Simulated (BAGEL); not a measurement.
# CH3F3Si (methyltrifluorosilane) at PBE0/6-31G(d) (density fitting with qzvpp-jkfit, spherical functions)

Aim: the energy change on altering one bond length of CH3F3Si (methyltrifluorosilane) at PBE0/6-31G* (density fitting with qzvpp-jkfit, spherical functions), from 2 runs. 

The calculation is run with BAGEL 1.2.2.

1 further run of the same task is left out (set aside as unsound or not needed). Runs told in other sessions of the task aren't counted.

## (1) The structure to begin with

CH3F3Si has 8 atoms, charge 0, and is taken as a singlet. As SMILES, `C[Si](F)(F)F`. Geometry: relaxed at PBE0-D4/def2-TZVP.

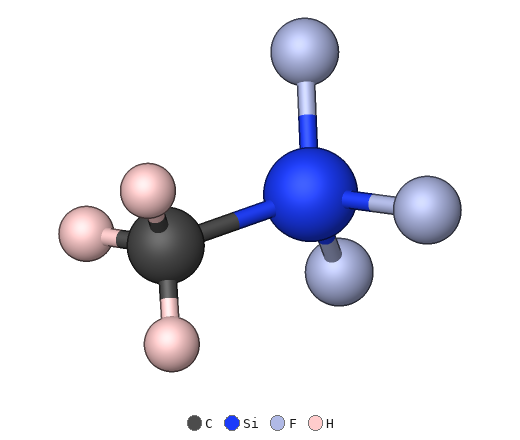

Viewed from a chosen angle; carbon dark grey, silicon blue, fluorine light blue, hydrogen pink.

## (2) A single-point energy at PBE0/6-31G(d) (density fitting with qzvpp-jkfit, spherical functions)

Input file calc.json:

```json
{ "bagel" : [

{
  "title" : "molecule",
  "basis" : "6-31gs.json",
  "df_basis" : "qzvpp-jkfit",
  "angstrom" : "true",
  "geometry" : [
    { "atom" : "C", "xyz" : [      -0.805300,      -0.182700,       0.524000 ] },
    { "atom" : "Si", "xyz" : [       0.702800,       0.141500,      -0.456400 ] },
    { "atom" : "F", "xyz" : [       1.973400,      -0.547200,       0.179200 ] },
    { "atom" : "F", "xyz" : [       0.569400,      -0.403000,      -1.932400 ] },
    { "atom" : "F", "xyz" : [       1.014000,       1.686000,      -0.557800 ] },
    { "atom" : "H", "xyz" : [      -1.002200,      -1.255200,       0.579500 ] },
    { "atom" : "H", "xyz" : [      -0.690300,       0.199900,       1.540100 ] },
    { "atom" : "H", "xyz" : [      -1.669800,       0.303700,       0.067900 ] }
  ]
},

{
  "title" : "ks",
  "xc_func" : "pbe0"
},

{
  "title" : "print",
  "file" : "orbitals.molden",
  "orbitals" : "true"
}

]}
```

The basis set 6-31G* is read from a file made from the Basis Set Exchange's data (not shown).

On the command line:

```bash
BAGEL_NUM_THREADS=1 BAGEL calc.json > calc.out
```

Log:

```text
* using 1 threads per process

  ===============================================================
  ===============================================================

  *** Geometry ***

  { "atom" : "C", "xyz" : [     -1.521796,     -0.345253,      0.990216 ] },
  { "atom" : "Si", "xyz" : [      1.328100,      0.267396,     -0.862471 ] },
  { "atom" : "F", "xyz" : [      3.729186,     -1.034058,      0.338639 ] },
  { "atom" : "F", "xyz" : [      1.076010,     -0.761560,     -3.651707 ] },
  { "atom" : "F", "xyz" : [      1.916182,      3.186078,     -1.054089 ] },
  { "atom" : "H", "xyz" : [     -1.893884,     -2.371984,      1.095096 ] },
  { "atom" : "H", "xyz" : [     -1.304478,      0.377756,      2.910367 ] },
  { "atom" : "H", "xyz" : [     -3.155465,      0.573910,      0.128312 ] },

  Number of auxiliary basis functions:      488

  Since a DF basis is specified, we compute 2- and 3-index integrals:
    o Being stored without compression. Storage requirement is 0.025 GB

  Number of basis functions:       80
  Number of electrons      :       50

    * METHOD: MOLECULE                             0.39

  *** Kohn-Sham DFT ***

    * Removing 15096 points whose weight is below 1.00e-10
    * Grid points: 104152

  === Nuclear Repulsion ===
   263.8344035308

       - DIIS with orbital gradients will be used.

  === KS iteration (pbe0 / 6-31gs.json) ===
      0       -590.74366708          0.12178218           0.51
      1       -468.63456222          0.17601328           0.47
      2       -548.03332593          0.14390720           0.47
      3       -617.57269088          0.09219819           0.47
      4       -628.16327452          0.03213641           0.47
      5       -628.18607471          0.03062279           0.47
      6       -628.61085374          0.00946553           0.47
      7       -628.64981440          0.00462375           0.47
      8       -628.65955914          0.00195267           0.47
      9       -628.66126323          0.00017155           0.47
     10       -628.66127532          0.00007027           0.47
     11       -628.66127686          0.00003886           0.47
     12       -628.66127755          0.00000211           0.47
     13       -628.66127755          0.00000049           0.48
     14       -628.66127755          0.00000023           0.47
     15       -628.66127755          0.00000005           0.47
     16       -628.66127755          0.00000001           0.48
    * SCF iteration converged.

    * Permanent dipole moment:
           (    0.759763,     0.163218,    -0.494147) a.u.

    * METHOD: KS                                   8.84

    * METHOD: PRINT                                0.02

  ===============================================================
```

Wall time 9.6 s (1 thread of Arm Neoverse N1, shared host); peak memory 0.42 GiB.

## (3) The distorted shape

Input file input.json:

```json
{ "bagel": [

{
  "title": "molecule",
  "basis": "6-31gs.json",
  "df_basis": "qzvpp-jkfit",
  "angstrom": "true",
  "geometry": [
    { "atom": "C", "xyz": [   -1.821778,    0.368259,    0.015521 ] },
    { "atom": "Si", "xyz": [   -0.313678,    0.692459,   -0.964879 ] },
    { "atom": "F", "xyz": [    1.973400,   -0.547200,    0.179200 ] },
    { "atom": "F", "xyz": [   -0.447078,    0.147959,   -2.440879 ] },
    { "atom": "F", "xyz": [   -0.002478,    2.236959,   -1.066279 ] },
    { "atom": "H", "xyz": [   -2.018678,   -0.704241,    0.071021 ] },
    { "atom": "H", "xyz": [   -1.706778,    0.750859,    1.031621 ] },
    { "atom": "H", "xyz": [   -2.686278,    0.854659,   -0.440579 ] }
  ]
},
{
  "title": "ks",
  "xc_func": "pbe0"
},
{
  "title": "print",
  "file": "orbitals.molden",
  "orbitals": "true"
}

]}
```

The basis set 6-31G* is read from a file made from the Basis Set Exchange's data (not shown).

On the command line:

```bash
BAGEL_NUM_THREADS=1 BAGEL input.json > input.out
```

Log:

```text
* using 1 threads per process

  ===============================================================
  ===============================================================

  *** Geometry ***

  { "atom" : "C", "xyz" : [     -3.442661,      0.695909,      0.029330 ] },
  { "atom" : "Si", "xyz" : [     -0.592766,      1.308558,     -1.823357 ] },
  { "atom" : "F", "xyz" : [      3.729186,     -1.034058,      0.338639 ] },
  { "atom" : "F", "xyz" : [     -0.844855,      0.279602,     -4.612593 ] },
  { "atom" : "F", "xyz" : [     -0.004683,      4.227240,     -2.014975 ] },
  { "atom" : "H", "xyz" : [     -3.814749,     -1.330823,      0.134210 ] },
  { "atom" : "H", "xyz" : [     -3.225343,      1.418918,      1.949481 ] },
  { "atom" : "H", "xyz" : [     -5.076330,      1.615071,     -0.832574 ] },

  Number of auxiliary basis functions:      488

  Since a DF basis is specified, we compute 2- and 3-index integrals:
    o Being stored without compression. Storage requirement is 0.025 GB

  Number of basis functions:       80
  Number of electrons      :       50

    * METHOD: MOLECULE                             0.39

  *** Kohn-Sham DFT ***

    * Removing 13822 points whose weight is below 1.00e-10
    * Grid points: 105426

  === Nuclear Repulsion ===
   231.0884034063

       - DIIS with orbital gradients will be used.

  === KS iteration (pbe0 / 6-31gs.json) ===
      0       -573.12054850          0.12180856           0.52
      1       -429.16264750          0.20974321           0.48
      2       -546.49021922          0.16126157           0.48
      3       -616.18742593          0.15011669           0.48
      4       -627.34875885          0.04653493           0.48
      5       -627.67100668          0.03883240           0.48
      6       -628.14254698          0.02058752           0.48
      7       -628.39615017          0.00879624           0.48
      8       -628.43535612          0.00565269           0.48
      9       -628.45688335          0.00080327           0.48
     10       -628.45716878          0.00031401           0.48
     11       -628.45722831          0.00009373           0.48
     12       -628.45723290          0.00001306           0.48
     13       -628.45723305          0.00000541           0.48
     14       -628.45723307          0.00000535           0.48
     15       -628.45723308          0.00000084           0.48
     16       -628.45723309          0.00000138           0.48
     17       -628.45723309          0.00000037           0.48
     18       -628.45723309          0.00000019           0.48
     19       -628.45723309          0.00000008           0.48
     20       -628.45723309          0.00000003           0.48
     21       -628.45723309          0.00000002           0.48
     22       -628.45723309          0.00000001           0.48
    * SCF iteration converged.

    * Permanent dipole moment:
           (    2.357699,    -0.586375,     0.128087) a.u.

    * METHOD: KS                                  11.86

    * METHOD: PRINT                                0.02

  ===============================================================
```

Wall time 13 s (1 thread of Arm Neoverse N1, shared host); peak memory 0.42 GiB.

## (4) Results

At PBE0/6-31G* (density fitting with qzvpp-jkfit, spherical functions):

| quantity | value |
| --- | --- |
| first shape: total energy | -628.66128 Eh |
| first shape: dipole moment | 2.34 D |
| first shape: HOMO energy | -10.21 eV |
| first shape: LUMO energy | 1.73 eV |
| first shape: HOMO–LUMO gap | 11.95 eV |
| distorted shape: total energy | -628.45723 Eh |
| distorted shape: dipole moment | 6.18 D |
| distorted shape: HOMO energy | -7.49 eV |
| distorted shape: LUMO energy | -3.53 eV |
| distorted shape: HOMO–LUMO gap | 3.96 eV |
| energy change with the Si2–F3 bond stretched from 1.579 to 2.842 Å | 5.552 eV |

**Reading.** One bond (distorted shape) is far stretched, which a spin-restricted single reference describes badly; a broken-symmetry solution may lie lower. With the Si2–F3 bond stretched from 1.579 to 2.842 Å the energy rises by 5.55 eV (536 kJ/mol). The first shape isn't relaxed at this level, so the change isn't measured from a minimum. A restricted reference can't describe the breaking bond well at this length.
